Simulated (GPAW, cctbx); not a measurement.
# What bonds do to a routine refinement of TiS

TiS in the hexagonal space group P6₃/mmc; a = 3.268 Å and c = 6.440 Å. X-ray intensities were simulated from a PBE density from GPAW (a 450 eV cutoff and 7 × 7 × 3 k-points), with known thermal motion and noise (60,000 counts for the strongest reflection, and 1 % on top), and then refined in cctbx with spherical atoms, as is usual. The goodness of fit tells how far the misfit exceeds the noise, for three ranges of the data; d is the spacing of the reflecting planes.

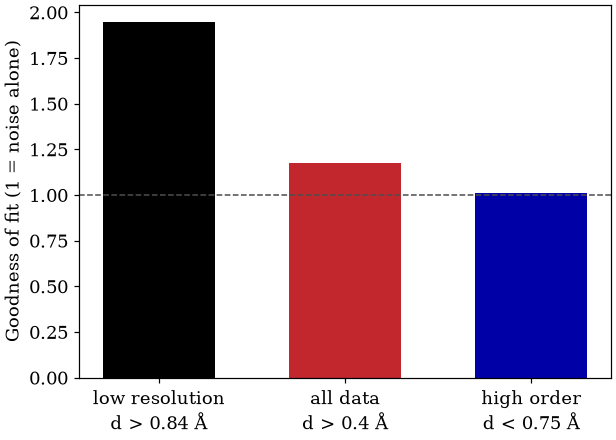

With the low-resolution data alone the goodness of fit is 1.9, with the high-order data 1.0. Electrons moved by bonding scatter mostly to low angles, and spherical atoms can't follow them there. In all three fits the displacement parameters stay within 5 % or three standard uncertainties of the true ones.

```
          data  unique reflections  goodness of fit  R1 (%)
low resolution                  31             1.95    0.40
      all data                 220             1.18    0.34
    high order                 177             1.01    0.31
```

The run says nothing on whether this crystal structure is the stable one.

What the underlying runs cost (TiS), on shared hosts:

| program | run | level | atoms | k-mesh | cutoff | hardware | runs | wall time |
| --- | --- | --- | --- | --- | --- | --- | --- | --- |
| GPAW | SCF and density | PBE | 4 | 7×7×3 | 450 eV | 4 MPI ranks of Arm Neoverse N1 | 1 | 12 s |
| cctbx | simulated reflections | – | – | – | – | 1 thread of Arm Neoverse N1 | 1 | 0.46 s |
| cctbx | refinement | – | – | – | – | 1 thread of Arm Neoverse N1 | 3 | 0.61 to 0.63 s each |

Each time is that of one step. Some steps read the files of earlier runs, which need not all be listed here.
